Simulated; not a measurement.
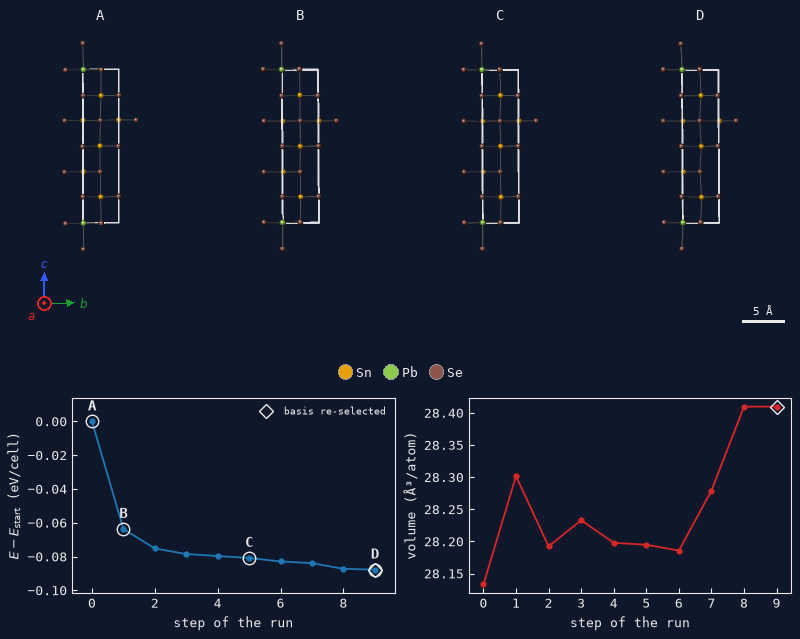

Frames of a relaxation of solid Sn5PbSe6 (a generated structure, set up in P1) (coarse preliminary run), marked on the history of the run. The picture is a ball-and-stick view of the cell of the calculation, seen along the a axis.

Level of theory: DFT PBE, scalar-relativistic, plane waves, PAW.

Input file:
```yaml
crystal:
  lattice:
    - [4.3256774676, 0.036415168, -0.0503526855]
    - [0.036415168, 4.2578535243, 0.0201941371]
    - [-0.2136769567, 0.0856959606, 18.3339041813]
  atoms:
    - { symbol: Sn, position: [0.0123674658, 0.0034155854, 0.6689902833] }
    - { symbol: Sn, position: [0.4861565352, 0.5094016835, 0.8284613487] }
    - { symbol: Sn, position: [0.4948217557, 0.4995453336, 0.1686502123] }
    - { symbol: Sn, position: [0.0121932446, 0.016126605, 0.3334693878] }
    - { symbol: Sn, position: [0.5026493222, 0.4796271225, 0.5012827044] }
    - { symbol: Pb, position: [-0.0040205815, 0.0134975737, -0.0013089482] }
    - { symbol: Se, position: [-0.0049541382, 0.0095156057, 0.8305384749] }
    - { symbol: Se, position: [0.4841053111, 0.5099843444, -0.0019098778] }
    - { symbol: Se, position: [-0.0071753301, -0.0017754737, 0.1713075693] }
    - { symbol: Se, position: [0.5067817095, 0.4836166283, 0.3335028958] }
    - { symbol: Se, position: [-0.0089376498, -0.0101955392, 0.4987966807] }
    - { symbol: Se, position: [0.5260123553, 0.4872405308, 0.6682192688] }
basis:
  ecutwfc: 420
kpoints:
  mp_grid: { grid: [6, 6, 2] }
hamiltonian:
  xc: pbe
scf:
  occupations: { method: gaussian, width: 0.2 }
  lower_state_search: "off"
output:
  forces: true
  stress: true
  eigenvalues: true
relax:
  adjacent_minimum: "off"
  f_tol: 0.025
  max_steps: 60
  cell: { stress_tol: 0.25 }
```

Command:
```bash
dft run input.yaml --threads 4 --pin off --max-ram 8192MiB --backend cpu --events-out ev --progress --plain --runs-dir out
```

Describe the path.

After 8 accepted moves (9 points after the start) the energy has fallen by 87.7 meV per cell of the calculation. Largest force component: 0.23 eV/Å at the start, 0.017 eV/Å at the end. The pressure goes from 0.20 to −0.01 GPa. The SCF was repeated once at an unchanged geometry on a basis and grid sized afresh for the cell, which shifted the energy by 0.5 meV per cell of the calculation at most. Sn5 moves most relative to the cell: 0.19 Å roughly along +b. By element the largest moves are Sn 0.19 Å, Se 0.15 Å, Pb 0.03 Å. The drawn cell changes as follows: a 4.326 → 4.295 Å (−0.7 %), b 4.258 → 4.344 Å (+2.0 %), c 18.335 → 18.269 Å (−0.4 %), α 89.5° → 90.1°, β 91.3° → 90.0°, γ 89.0° → 90.0°; the volume changes by +1.0 %. Some distances before and after: Sn5–Se11 2.945 → 3.196 Å, Sn3–Se9 3.006 → 3.196 Å, Sn2–Se7 3.089 → 2.919 Å, Sn2–Se7 (another image) 3.033 → 3.197 Å. Bond angles that change, for instance: Sn5–Se11–Sn5 92.0° → 84.4°, Se11–Sn5–Se11 92.0° → 84.4°, Se9–Sn3–Se9 90.8° → 84.4°. Within 0.06 Å the space group is P1 at the start and Pmm2 at the end; at a tighter tolerance it can be lower. Energy changes below include the shifts from bases selected anew. From step 0 to 1: Sn and Se atoms move most (0.17 Å), volume +0.6 %, energy −63.6 meV per cell of the calculation. From step 1 to 5: Sn1 moves most (0.08 Å), volume −0.4 %, energy −17.2 meV per cell of the calculation. From step 5 to 9: Sn5 moves most (0.07 Å), volume +0.8 %, energy −6.9 meV per cell of the calculation.

The PBE cell relaxation behind this (12 atoms in its input) took 6.2 min of wall time on 4 threads of AMD EPYC 7R43 (Zen 3), with a peak memory of 1.7 GiB. The host was shared, so the time is rough. The program was a development build.
